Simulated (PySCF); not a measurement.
## Electronic structure of C3H3ClO2 (SMILES C=C(Cl)C(=O)O) in real space

Input

```
{"job": {"kind": "uv", "xc": "PBE0", "basis": "def2-SVPD", "nstates": 8, "ntriplets": 3}, "charge": 0, "multiplicity": 1}
C     -1.328008    -0.047514    -0.606242
C     -0.407863     0.594062     0.104052
Cl    -0.663378     2.166885     0.750471
C      0.936227     0.035617     0.423161
O      1.779250     0.599732     1.064134
O      1.111206    -1.188165    -0.091844
H     -1.122765    -1.030803    -0.990969
H     -2.287489     0.390897    -0.815321
H      1.996381    -1.514717     0.137378
```

Launched as:

```sh
OMP_NUM_THREADS=1 python probes_run.py task.json out
```

Geometry: GFN2-xTB.

Theory: PySCF, PBE0/def2-SVPD, SCF density, gas phase.

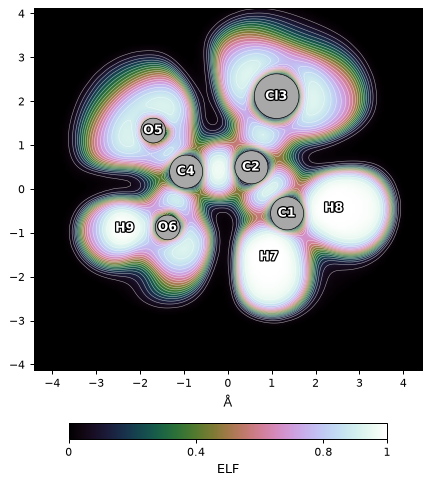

Figure 1. Electron localisation function on the molecular plane. Grey discs cover the atomic cores.

What do the fields say about this system?

Answer.
- Atoms in the plane: C, Cl, O and H.
- C–O (1.20 Å): the ELF peaks at about 0.85 between the atoms: a short, multiple covalent bond.
- C–C (1.33 Å): the ELF peaks at about 0.90 between the atoms (a multiple bond).
- C–Cl (1.72 Å): the ELF peaks at about 0.90 between the atoms: a covalent bond.
- O–H (0.97 Å): the ELF climbs to about 1 towards the hydrogen, as it does in any bond to H (a covalent bond by its length).
- C–O (1.34 Å): the ELF peaks at about 0.90 between the atoms; a polar covalent bond.
- The ELF also peaks beside O6, O5 and Cl3, away from the bonds: lone-pair regions.

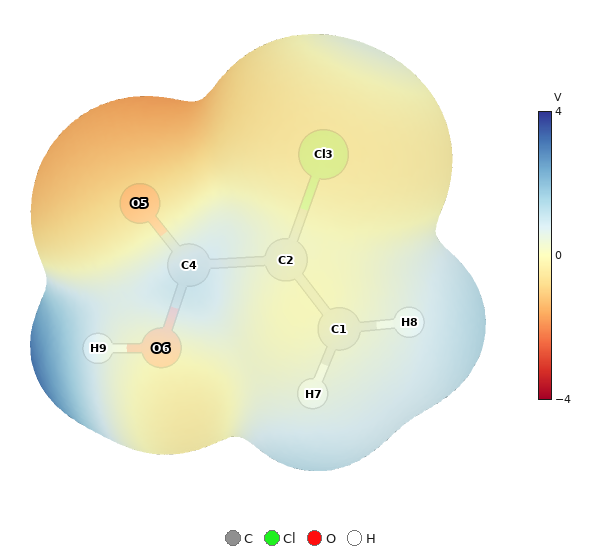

Figure 2. The electrostatic potential painted on the density surface at 0.002 e/bohr³, seen at a tilt; the colour scale runs from red (negative) to blue (positive).

Describe the electrostatic potential map.

Answer. The most negative region (about −1.7 V) lies over O5, the most positive (about +3.1 V) over H9. Cl3 shows a σ-hole: about +0.5 V at the tip opposite its bond, against about −0.7 V on its flanks. O5 is a likely acceptor of a hydrogen bond.

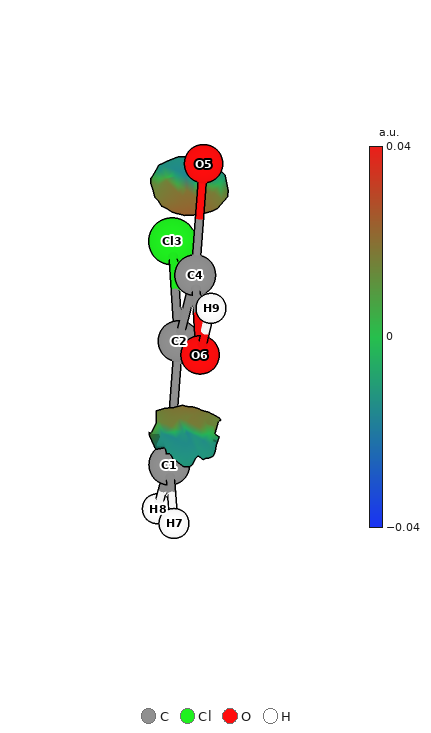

Figure 3. Non-covalent interaction (NCI) plot: the surface where the reduced density gradient is 0.5, for densities under 0.05 a.u., coloured by sign(λ₂)ρ; seen at an oblique angle.

What holds or crowds the atoms apart from the covalent bonds?

Answer.
- Between O6 and C4 on one side and C1 and H7 on the other: a weak contact, attractive (blue-green) on one side and crowded (olive to red) on the other
- Between O5 and C4 on one side and Cl3 and C2 on the other: a weak contact, attractive (blue-green) on one side and crowded (olive to red) on the other

Timing: the TDDFT PBE0/def2-SVPD run behind this (9 atoms in its input) took 18 s (wall time) on one thread (processor not recorded).
